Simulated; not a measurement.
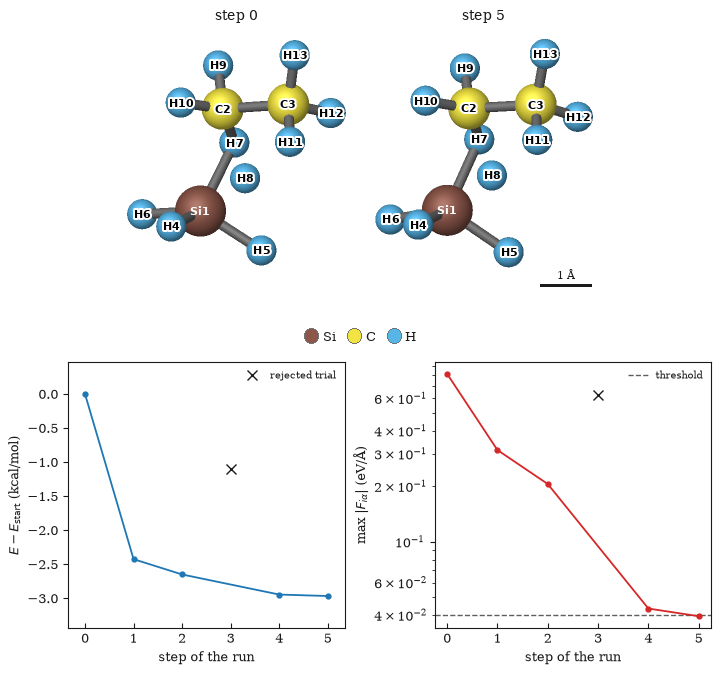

First and last geometry of a constrained relaxation of C2H10Si, with the history of the run. The picture is a ball-and-stick view, seen from a free direction.

The reaction that was planned forms Si1–H8, C2–H7 and breaks Si1–C2, H7–H8 (atoms numbered from 1 in input order).

All numbers below come from RKS PBE0-D4/def2-SVP. Settings: held fixed: the distance between atoms 1 (Si) and 8 (H), the distance between atoms 2 (C) and 7 (H), the distance between atoms 1 (Si) and 2 (C), the distance between atoms 7 (H) and 8 (H), counting from 1; force threshold 0.04 eV/Å; at most 150 steps.

Question: What do the curves and the structures tell?

Answer: It converged. Over 4 accepted moves (5 points after the start) the energy falls by 2.96 kcal/mol. Largest force component left free by the constraints: 0.81 eV/Å at the start, 0.039 eV/Å at the end. The line search rejected the trial step at point 3 of the run, counted from 0. H6 moves most after the best rigid fit: 0.13 Å. Largest moves by element: H 0.13 Å, C 0.05 Å, Si 0.02 Å. Near-neighbour distances that change, for instance: Si1–H6 1.447 → 1.486 Å, Si1–H5 1.446 → 1.484 Å, Si1–H4 1.496 → 1.525 Å, Si1–H7 1.715 → 1.742 Å. Bond angles that change, for instance: H5–Si1–H6 131.3° → 122.0°, H7–C2–H9 83.1° → 74.3°, C3–C2–H10 109.7° → 112.9°. Cost: 7.5 s on 4 threads of Arm Neoverse V1, on a shared host.
